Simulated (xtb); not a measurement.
## Geometry relaxation of BO (part 2 of 2)

BO, multiplicity 2; GFN1-xTB, ALPB solvent chcl3 (xtb 6.7.1 later snapshot). 

Geometry of the input (Å):
```
O  0.9831  -0.5651  0.4799
B  0.0203  -0.0116  0.0099
```

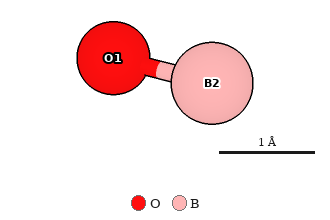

Fig. 1: The geometry at step 1 of the log (ball-and-stick view, seen at a tilt; atoms are numbered from 1 in the order of the input).

**The program's output, continued**
```
 iter      E             dE          RMSdq      gap      omega  full diag
   1     -6.1278474 -0.612785E+01  0.240E-03    5.47       0.0  T
   2     -6.1278474 -0.651939E-08  0.110E-03    5.47      64.3  T
   3     -6.1278474 -0.132785E-08  0.558E-04    5.47     126.6  T
   4     -6.1278474 -0.176339E-10  0.870E-08    5.47  100000.0  T
   5     -6.1278474  0.177636E-14  0.163E-08    5.47  100000.0  T
     SCC iter.                  ...        0 min,  0.000 sec
     gradient                   ...        0 min,  0.000 sec
 * total energy  :    -6.0630518 Eh     change       -0.2162515E-07 Eh
   gradient norm :     0.0001789 Eh/α   predicted    -0.3079670E-07 (  42.41%)
   displ. norm   :     0.0000955 α      lambda       -0.9066021E-08
   maximum displ.:     0.0000955 α      in ANC's #1, #1, #1, ...

   *** GEOMETRY OPTIMIZATION CONVERGED AFTER 3 ITERATIONS ***

------------------------------------------------------------------------
 total energy gain   :        -0.0000627 Eh       -0.0394 kcal/mol
 total RMSD          :         0.0058936 a0        0.0031 Å
 total power (kW/mol):        -0.0548925 (step)  -93.7505 (real)
------------------------------------------------------------------------

 ANCopt (total)                0 d,  0 h,  0 min,  0.002 sec
 optimizer setup                ...        0 min,  0.000 sec (  3.666%)
 model hessian                  ...        0 min,  0.000 sec (  0.388%)
 ANC generation                 ...        0 min,  0.000 sec (  1.525%)
 coordinate transformation      ...        0 min,  0.000 sec (  0.467%)
 single point calculation       ...        0 min,  0.001 sec ( 76.978%)
 optimization log               ...        0 min,  0.000 sec (  5.344%)
 hessian update                 ...        0 min,  0.000 sec (  0.412%)
 rational function              ...        0 min,  0.000 sec (  5.230%)

================
 final structure:
================
2
 xtb: 6.7.1
O            0.98061001943809       -0.56366854565744        0.47868449224751
B            0.02278998056191       -0.01303145434256        0.01111550775249

 Bond Distances (Angstroems)
 ---------------------------
O1-B2=1.1997         B2-O1=1.1997
 O  B  Rav=1.1997 sigma=0.0000  Rmin=1.1997  Rmax=1.1997     1

 selected bond angles (degree)
 --------------------

 selected dihedral angles (degree)
 ---------------------------------

           -------------------------------------------------
          |                Final Singlepoint                |
           -------------------------------------------------

          ...................................................
          :                      SETUP                      :
          :.................................................:
          :  # basis functions                   8          :
          :  # atomic orbitals                   8          :
          :  # shells                            4          :
          :  # electrons                         9          :
          :  # halogen bonds                     0          :
          :  max. iterations                   250          :
          :  Hamiltonian                  GFN1-xTB          :
          :  restarted?                      false          :
          :  GBSA solvation                   true          :
          :  PC potential                    false          :
          :  electronic temp.          300.0000000     K    :
          :  accuracy                    1.0000000          :
          :  -> integral cutoff          0.2500000E+02      :
          :  -> integral neglect         0.1000000E-07      :
          :  -> SCF convergence          0.1000000E-05 Eh   :
          :  -> wf. convergence          0.2000000E-04 e    :
          :  Broyden damping             0.4000000          :
          :  net charge                          0          :
          :  unpaired electrons                  1          :
          ...................................................

 iter      E             dE          RMSdq      gap      omega  full diag
   1     -6.1278474 -0.612785E+01  0.106E-12    5.47       0.0  T
   2     -6.1278474 -0.532907E-14  0.416E-13    5.47  100000.0  T
   3     -6.1278474  0.888178E-15  0.381E-14    5.47  100000.0  T

   *** convergence criteria satisfied after 3 iterations ***

         #    Occupation            Energy/Eh            Energy/eV
      -------------------------------------------------------------
         1        2.0000           -0.7815935             -21.2682
         2        2.0000           -0.6039744             -16.4350
         3        2.0000           -0.5684502             -15.4683
         4        2.0000           -0.5684502             -15.4683
         5        1.0000           -0.4026055             -10.9555 (HOMO)
         6                         -0.2017331              -5.4894 (LUMO)
         7                         -0.2017331              -5.4894
         8                          0.8845308              24.0693
      -------------------------------------------------------------
                  HL-Gap            0.2008724 Eh            5.4660 eV
             Fermi-level           -0.3938486 Eh          -10.7172 eV

 SCC (total)                   0 d,  0 h,  0 min,  0.000 sec
 SCC setup                      ...        0 min,  0.000 sec ( 16.838%)
 Dispersion                     ...        0 min,  0.000 sec (  2.040%)
 classical contributions        ...        0 min,  0.000 sec (  0.842%)
 integral evaluation            ...        0 min,  0.000 sec ( 28.118%)
 iterations                     ...        0 min,  0.000 sec ( 19.041%)
 molecular gradient             ...        0 min,  0.000 sec ( 23.844%)
 printout                       ...        0 min,  0.000 sec (  6.930%)

         :::::::::::::::::::::::::::::::::::::::::::::::::::::
         ::                     SUMMARY                     ::
         :::::::::::::::::::::::::::::::::::::::::::::::::::::
         :: total energy              -6.063051829066 Eh    ::
         :: w/o Gsasa/hb/shift        -6.062601245852 Eh    ::
         :: gradient norm              0.000179410934 Eh/a0 ::
         :: HOMO-LUMO gap              5.466016016116 eV    ::
         ::.................................................::
         :: SCC energy                -6.127847421290 Eh    ::
         :: -> electrostatic           0.040369298561 Eh    ::
         :: -> Gsolv                  -0.003673704926 Eh    ::
         ::    -> Gelec               -0.003223121712 Eh    ::
         ::    -> Gsasa               -0.003340435964 Eh    ::
         ::    -> Ghb                  0.000000000000 Eh    ::
         ::    -> Gshift               0.002889852750 Eh    ::
         :: repulsion energy           0.064959294374 Eh    ::
         :: dispersion energy         -0.000163702149 Eh    ::
         :: halogen bond corr.         0.000000000000 Eh    ::
         :: add. restraining           0.000000000000 Eh    ::
         :: total charge               0.000000000000 e     ::
         :::::::::::::::::::::::::::::::::::::::::::::::::::::

           -------------------------------------------------
          |                Property Printout                |
           -------------------------------------------------

    * Orbital Energies and Occupations

         #    Occupation            Energy/Eh            Energy/eV
      -------------------------------------------------------------
         1        2.0000           -0.7815935             -21.2682
         2        2.0000           -0.6039744             -16.4350
         3        2.0000           -0.5684502             -15.4683
         4        2.0000           -0.5684502             -15.4683
         5        1.0000           -0.4026055             -10.9555 (HOMO)
         6                         -0.2017331              -5.4894 (LUMO)
         7                         -0.2017331              -5.4894
         8                          0.8845308              24.0693
      -------------------------------------------------------------
                  HL-Gap            0.2008724 Eh            5.4660 eV
             Fermi-level           -0.3938486 Eh          -10.7172 eV

  Mulliken/CM5 charges         n(s)   n(p)   n(d)
     1     -0.46407 -0.41845   1.726  4.738  0.000
     2      0.46407  0.41845   1.135  1.401  0.000

Wiberg/Mayer (AO) data.
largest (>0.10) Wiberg bond orders for each atom

 ---------------------------------------------------------------------------
     #   Z sym  total        # sym  WBO       # sym  WBO       # sym  WBO
 ---------------------------------------------------------------------------
     1   8      2.277 --     2      2.277
     2   5      2.277 --     1      2.277
 ---------------------------------------------------------------------------

Topologies differ in total number of bonds
Writing topology from bond orders to xtbtopo.mol

 dipole moment from electron density (au)
     X       Y       Z
  -0.9440   0.5427  -0.4608  total (Debye):    3.005

           -------------------------------------------------
          |                Geometry Summary                 |
           -------------------------------------------------

      molecular mass/u    :       26.8104330
   center of mass at/Å    :        0.5943791      -0.3416299       0.2901422
  moments of inertia/u·Å² :        0.2230089E-16   0.9285401E+01   0.9285401E+01
rotational constants/cm⁻¹ :        0.7559176E+18   0.1815499E+01   0.1815499E+01

 * 1 selected distances

     #   Z          #   Z                                           value/Å
     1   8          2   5                                         1.1996839 (max)

 * 1 distinct bonds (by element types)

   Z      Z             #   av. dist./Å        max./Å        min./Å
   5 B    8 O           1     1.1996839     1.1996839     1.1996839

optimized geometry written to: xtbopt.xyz

           -------------------------------------------------
          | TOTAL ENERGY               -6.063051829066 Eh   |
          | GRADIENT NORM               0.000179410934 Eh/α |
          | HOMO-LUMO GAP               5.466016016116 eV   |
           -------------------------------------------------

------------------------------------------------------------------------
------------------------------------------------------------------------
 total:
 *  cpu-time:     0 d,  0 h,  0 min,  0.008 sec
 * ratio c/w:     1.000 speedup
 SCF:
 *  cpu-time:     0 d,  0 h,  0 min,  0.001 sec
 * ratio c/w:     1.000 speedup
 ANC optimizer:
 *  cpu-time:     0 d,  0 h,  0 min,  0.003 sec
 * ratio c/w:     1.000 speedup
```

**File xtbopt.xyz**
```
2
 energy: -6.063051829066 gnorm: 0.000179410934 xtb: 6.7.1
O            0.98061001943809       -0.56366854565744        0.47868449224751
B            0.02278998056191       -0.01303145434256        0.01111550775249
```

**Standard error**
```
normal termination of xtb
```

**Trajectory as extended XYZ (Å, eV, eV/Å), 3 frames, from step=0 to step=2**
```
2
Properties=species:S:1:pos:R:3 step=0 energy=-164.98234
O     0.9831   -0.5651    0.4799
B     0.0203   -0.0116    0.0099
2
Properties=species:S:1:pos:R:3 step=1 energy=-164.98405
O     0.9807   -0.5637    0.4787
B     0.0227   -0.0130    0.0111
2
Properties=species:S:1:pos:R:3 step=2 energy=-164.98405
O     0.9806   -0.5637    0.4787
B     0.0228   -0.0130    0.0111
```

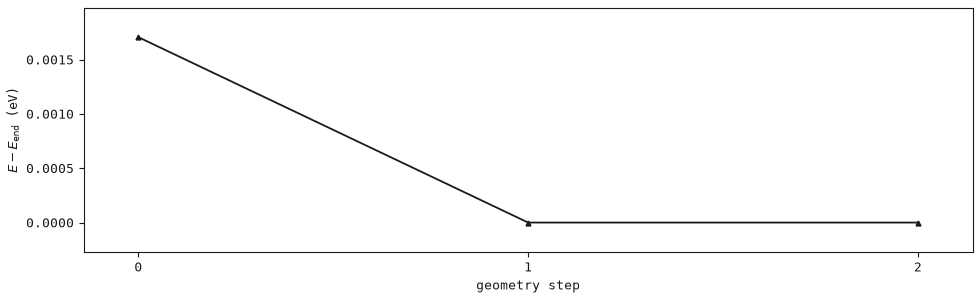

Fig. 2: Progress of the relaxation, step by step (steps are counted from 0). No atom moves by more than 0.005 Å after the best rigid fit. Distances before and after: O1–B2 1.206 → 1.200 Å. After 2 geometry steps the energy has fallen by 0.002 eV. (Atoms are counted from 1 in the order of the input.)

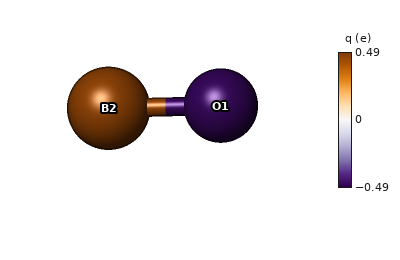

Fig. 3: Mulliken charges, as the colour of each atom (ball-and-stick view, seen at an oblique angle; atoms are numbered from 1 in the order of the input). By element: O −0.46 and B +0.46 e.

**Key numbers**

```json
{"quantity": "outcome", "value": "converged"}
{"quantity": "electrons treated", "value": "9"}
{"quantity": "total energy", "value": "−6.063052 hartree"}
{"quantity": "dispersion energy", "value": "−0.000164 hartree"}
{"quantity": "solvation energy", "value": "−0.003674 hartree"}
{"quantity": "basis functions", "value": "8"}
{"quantity": "dipole moment", "value": "3.00 D"}
{"quantity": "hardware", "value": "1 thread of Arm Neoverse V1, 24 GiB of memory available, shared host"}
{"quantity": "peak memory", "value": "0.074 GiB"}
```

**Remarks**

Also noted for this run: no spin polarisation: high-spin states lie too high.
